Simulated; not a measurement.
Field-gradient calculation of C7NO16 (charge +1) (part 1 of 2)

- system: C7NO16 (defect cell, 24 atoms in the cell, total charge +1)
- method: DFT, PBE, plane waves, PAW, no spin polarisation

The structure derives from a Materials Project entry. Some settings of this run were made unusual or wrong on purpose. Figures and captions count atoms from 1; the log counts them from 0 in places.

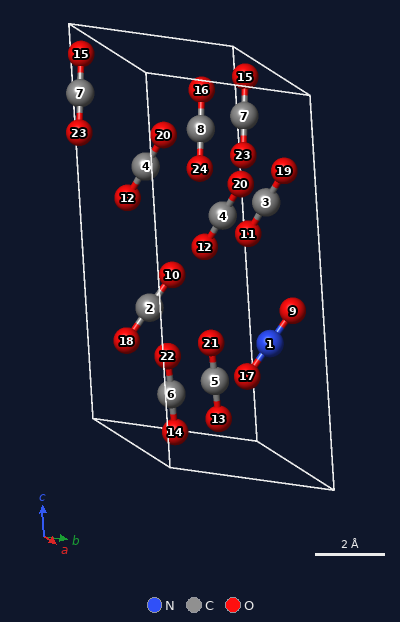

The structure as given in the input (ball-and-stick view of the reduced cell, seen slightly off an axis; atoms are numbered from 1 in the order of the input).

**Input**
```yaml
crystal:
  lattice:
    - [0.0, 3.766817, 5.583264]
    - [10.994667, 0.0, 5.583264]
    - [10.994667, 3.766817, 0.0]
  atoms:
    - { symbol: "N", position: [0.8378995, 0.2643775, 0.3993825] }
    - { symbol: C, position: [0.3378995, 0.7643775, 0.8993825] }
    - { symbol: C, position: [0.5143775, 0.0878995, 0.2483405] }
    - { symbol: C, position: [0.0143775, 0.5878995, 0.7483405] }
    - { symbol: C, position: [0.2516595, 0.3506175, 0.4856225] }
    - { symbol: C, position: [0.7516595, 0.8506175, 0.9856225] }
    - { symbol: C, position: [0.1006175, 0.0016595, 0.1621005] }
    - { symbol: C, position: [0.6006175, 0.5016595, 0.6621005] }
    - { symbol: O, position: [0.905456, 0.143166, 0.422255] }
    - { symbol: O, position: [0.405456, 0.643166, 0.922255] }
    - { symbol: O, position: [0.393166, 0.155456, 0.279123] }
    - { symbol: O, position: [0.893166, 0.655456, 0.779123] }
    - { symbol: O, position: [0.220877, 0.327745, 0.606834] }
    - { symbol: O, position: [0.720877, 0.827745, 0.106834] }
    - { symbol: O, position: [0.077745, 0.970877, 0.094544] }
    - { symbol: O, position: [0.577745, 0.470877, 0.594544] }
    - { symbol: O, position: [0.770646, 0.386454, 0.376096] }
    - { symbol: O, position: [0.270646, 0.886454, 0.876096] }
    - { symbol: O, position: [0.636454, 0.020646, 0.216804] }
    - { symbol: O, position: [0.136454, 0.520646, 0.716804] }
    - { symbol: O, position: [0.283196, 0.373904, 0.363546] }
    - { symbol: O, position: [0.783196, 0.873904, 0.863546] }
    - { symbol: O, position: [0.123904, 0.033196, 0.229354] }
    - { symbol: O, position: [0.623904, 0.533196, 0.729354] }
total_charge: 1
kpoints:
  mp_grid: { grid: [3, 3, 3] }
scf:
  occupations: { method: fermi_dirac, width: 0.01 }
  max_iter: 100
hamiltonian:
  xc: pbe
  pseudopotentials: { kind: paw }
output:
  forces: true
  stress: true
  populations: true
  efg:
    quadrupole_moments_barn: { "N": 0.02044, O: -0.02558 }
    contact_densities: true
basis:
  ecutrho_ratio: 1
```

Run as:
```bash
dft run input.yaml --threads 1 --pin off --max-ram 3072MiB --backend cpu --events-out ev --progress --plain --runs-dir out
```

**What the program printed**
```
Warning: basis.ecutrho_ratio = 1 (ecutrho = 420 eV) is below the records' recommended 1680 eV
settings of this run that can trade accuracy for cost: basis.ecutrho_ratio < 4. Do not mix this run's numbers with those of runs without the same settings; the input reference describes each key
Engine: dft, aarch64-unknown-linux-gnu
Pseudopotentials: kind: paw
Pseudopotential: N, paw, valence charge 5, recommended cutoff 420 eV (normal), N.paw
Pseudopotential: C, paw, valence charge 4, recommended cutoff 420 eV (normal), C.paw
Pseudopotential: O, paw, valence charge 6, recommended cutoff 420 eV (normal), O.paw
Functional definition: PBE
  parameter kappa = 0.804
  parameter beta = 0.06672455060314922
  exchange = pbe_x(kappa = kappa, mu = beta*pi^2/3)
  correlation = pbe_c(beta = beta)
Crystal: 24 atoms, lattice volume = 462.461 Å³
Basis set: ecut = 420 eV, 9035 PW (Γ), exchange–correlation on 72×128×120 points (8 copies of the dense FFT grid, shifted against one another)
Bands: 88, of which v1, the nominal top of the filled ones, is band 64 counted from 1 (63 counted from 0)
Symmetry: 1 space group operations
Space group: P1 (ITA 1), of the structure as read, at distance tolerance 7.7e-5 Å
k-points: 14 of 27 (time reversal used)
Non-local potential: N, projectors of the file, l = 0: 2, l = 1: 2, l = 2: 1
Non-local potential: C, projectors of the file, l = 0: 2, l = 1: 2, l = 2: 1
Non-local potential: O, projectors of the file, l = 0: 2, l = 1: 2, l = 2: 1
PAW form: soft (Blöchl's): semilocal exchange-correlation on the pseudo side does not see the compensation charge
PAW one-centre angular grid: N, 110 points (default); XC on 64 Gauss nodes
PAW one-centre angular grid: C, 110 points (default); XC on 64 Gauss nodes
PAW one-centre angular grid: O, 110 points (default); XC on 64 Gauss nodes
Initial density: superposition of atomic densities (neutral atoms scaled as one to the charged cell's electrons: chi_scale 0, normalization atom), corrected by the library's trained network
Initial wavefunctions: pseudopotential atomic-orbital guess
Functional: x = pbe(κ = 0.804, μ = 0.2195149727645171), c = pbe(β = 0.06672455060314922)
SCF iter   1: F=—  HF=-11212.431607 eV  |F-HF|=—  |Δ(HF+E_count)|=         —  Δρ=2.13e-2  dr2=2.65e0  ethr=1.77e-3  ⟨swp⟩=6.0  Hψ=5073  notcnv=0  defer=61
preconditioner: auto → Resta (q_TF=auto, 2.202 Å⁻¹)  ε∞=2.6  [insulator: Δε(μ)=4.031 eV  Ē_g=15.255 eV  σ=0.010 eV  W_gap=1.00  n_scr=82 (ndim 8)  ℏωp=19.4 eV  f_vac=0.296  D(μ)=0.00/eV (n_scr^D=0)  ε∞_Penn≈2.6  vacuum switching on, ρ_ref=1.7e-2 e/Å³]
SCF iter   2: F=—  HF=-11211.566472 eV  |F-HF|=—  |Δ(HF+E_count)|=   8.65e-1  Δρ=9.60e-3  dr2=5.35e-1  ethr=1.77e-3  ⟨swp⟩=3.0  Hψ=2413  notcnv=0  defer=277
SCF iter   3: F=—  HF=-11211.404402 eV  |F-HF|=—  |Δ(HF+E_count)|=   1.62e-1  Δρ=4.58e-3  dr2=1.67e-1  ethr=4.18e-4  ⟨swp⟩=3.0  Hψ=2381  notcnv=0  defer=279
SCF iter   4: F=—  HF=-11211.361712 eV  |F-HF|=—  |Δ(HF+E_count)|=   4.27e-2  Δρ=4.51e-3  dr2=1.13e-1  ethr=1.31e-4  ⟨swp⟩=3.0  Hψ=2438  notcnv=0  defer=279
SCF iter   5: F=—  HF=-11211.350753 eV  |F-HF|=—  |Δ(HF+E_count)|=   1.10e-2  Δρ=2.04e-3  dr2=1.79e-2  ethr=8.81e-5  ⟨swp⟩=3.9  Hψ=2568  notcnv=0  defer=213
SCF iter   6: F=—  HF=-11211.352870 eV  |F-HF|=—  |Δ(HF+E_count)|=   2.12e-3  Δρ=9.59e-4  dr2=3.29e-3  ethr=1.40e-5  ⟨swp⟩=3.0  Hψ=2091  notcnv=0  defer=213
SCF iter   7: F=—  HF=-11211.353801 eV  |F-HF|=—  |Δ(HF+E_count)|=   9.31e-4  Δρ=2.54e-4  dr2=2.19e-4  ethr=2.57e-6  ⟨swp⟩=2.1  Hψ=1773  notcnv=0  defer=213
SCF iter   8: F=—  HF=-11211.354093 eV  |F-HF|=—  |Δ(HF+E_count)|=   2.92e-4  Δρ=1.23e-4  dr2=2.85e-5  ethr=1.71e-7  ⟨swp⟩=2.0  Hψ=1974  notcnv=0  defer=213
SCF iter   9: F=—  HF=-11211.350843 eV  |F-HF|=—  |Δ(HF+E_count)|=   3.25e-3  Δρ=9.25e-5  dr2=1.90e-5  ethr=2.23e-8  ⟨swp⟩=3.0  Hψ=2900  notcnv=0  defer=213
SCF iter  10: F=—  HF=-11211.350854 eV  |F-HF|=—  |Δ(HF+E_count)|=   1.15e-5  Δρ=5.02e-5  dr2=3.58e-6  ethr=1.48e-8  ⟨swp⟩=2.3  Hψ=1685  notcnv=0  defer=213
SCF iter  11: F=—  HF=-11211.350862 eV  |F-HF|=—  |Δ(HF+E_count)|=   7.64e-6  Δρ=2.82e-5  dr2=2.62e-6  ethr=2.79e-9  ⟨swp⟩=2.1  Hψ=1919  notcnv=0  defer=213
SCF iter  12: F=—  HF=-11211.350862 eV  |F-HF|=—  |Δ(HF+E_count)|=   6.38e-7  Δρ=1.41e-5  dr2=7.58e-7  ethr=2.05e-9  ⟨swp⟩=2.1  Hψ=1807  notcnv=0  defer=213
SCF iter  13: F=-11211.350862 eV  HF=-11211.350862 eV  |F-HF|=1.62e-8  |Δ(HF+E_count)|=   9.29e-8  Δρ=3.30e-6  dr2=2.67e-8  ethr=7.81e-11  ⟨swp⟩=13.7  Hψ=7617  notcnv=0
SCF 1 converged in 13 iterations: F = -11211.350862 eV  dr2 = 2.67e-8
  greatest PAW one-centre occupation: 0.907 electrons in one spin orbital (limit 2), on the O atom at site 8 (counted from 0), in its partial waves of l = 0
```

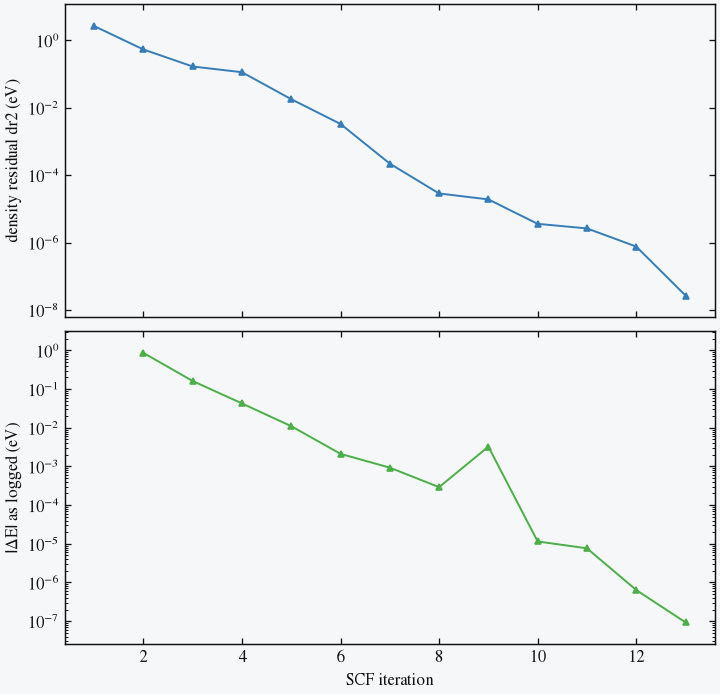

Convergence of the self-consistent field: density residual dr2 and size of the energy change against the SCF iteration. The residual falls at every step.

```
SCF converged after 13 iterations
Free energy (F): -11211.350862 eV
Harris-Foulkes:  -11211.350862 eV  (|F-HF|=1.62e-8)
Internal energy: -11211.350862 eV  (E = F + TS)
E sigma→0 (E₀):  -11211.350862 eV
Fermi energy:    -2.874671 eV
--- Per-component energies (eV) ---
  E_band       = -1440.237278
  E_kinetic    = 3487.289554
  E_local      = -11242.567900  (includes V_loc(G=0)·N_el)
  E_nonlocal   = 1023.009607
  E_hartree    = 3932.716140
  E_xc         = -1531.334877
  E_vxc        = -1936.686920  (∫ρ·V_xc dr)
  E_paw        = -3352.202767  (= ΣΔE_a)
  E_vpaw       = -638.859608  (= ΣTr[D̂ρ^β])
  E_aug_tail   = 2.139916  (compensation charges beyond the density's cutoff)
  E_ewald      = -3530.400534
  E_smearing   = -0.000000  (= −TS)
  E_closure    = 0.000000  (closes the sum)
  E_deformation_potential = 5.515349  (in the stress; not in F)
  Σ components = -11211.350862   (vs F -11211.350862, Δ=0.00e0)
--- Forces (eV/Å), atoms counted from 1 ---
  atom   1  N     -0.08088639     0.01864758    -0.07104143
  atom   2  C     -0.14762376    -0.00453433     0.00833584
  atom   3  C     -0.76737845     0.18842212     0.14140463
  atom   4  C     -0.84645554     0.27412714     0.20378391
  atom   5  C      1.09262942     0.27646673    -0.18806413
  atom   6  C      0.94392482     0.05847429     0.07087390
  atom   7  C     -0.14340593    -0.02313368    -0.01689476
  atom   8  C      0.23582701     0.13552567     0.11834766
  atom   9  O      4.27173502    -1.36510508     1.21300111
  atom  10  O      0.67934259    -0.12766858     0.17373908
  atom  11  O     -0.26968362     0.10534873     0.11558710
  atom  12  O     -0.20534385     0.07328246     0.15816190
  atom  13  O     -1.06566263    -0.30237232     0.29744010
  atom  14  O     -1.08606306    -0.19774069     0.14437317
  atom  15  O      0.75038928     0.24104194     0.23273723
  atom  16  O      0.49582073     0.16277033     0.18378164
  atom  17  O     -4.29763577     1.38173537    -1.27319818
  atom  18  O     -0.60785401     0.08595410    -0.19498424
  atom  19  O      1.07089479    -0.29289195    -0.30910223
  atom  20  O      1.08196224    -0.30658945    -0.35239170
  atom  21  O      0.14507607     0.05156034    -0.08256881
  atom  22  O      0.21160055    -0.00536593    -0.02783593
  atom  23  O     -0.59128926    -0.17874430    -0.24289715
  atom  24  O     -0.85483122    -0.25063091    -0.29473012
  max |Σ_I F_I| component: 1.51e-2 eV/Å
--- Stress (GPa, compression-positive) ---
       -7.219194       0.829562      -0.678494
        0.829563      -0.708107       0.205613
       -0.678495       0.205614      -1.080094
  P = ⅓ Tr σ = -3.0025 GPa (-30.025 kbar)
```

Time and hardware: the run behind this (24 atoms in its input) took 2.3 min of wall time on one thread of Arm Neoverse V1. The host was shared, and the program was a development build.
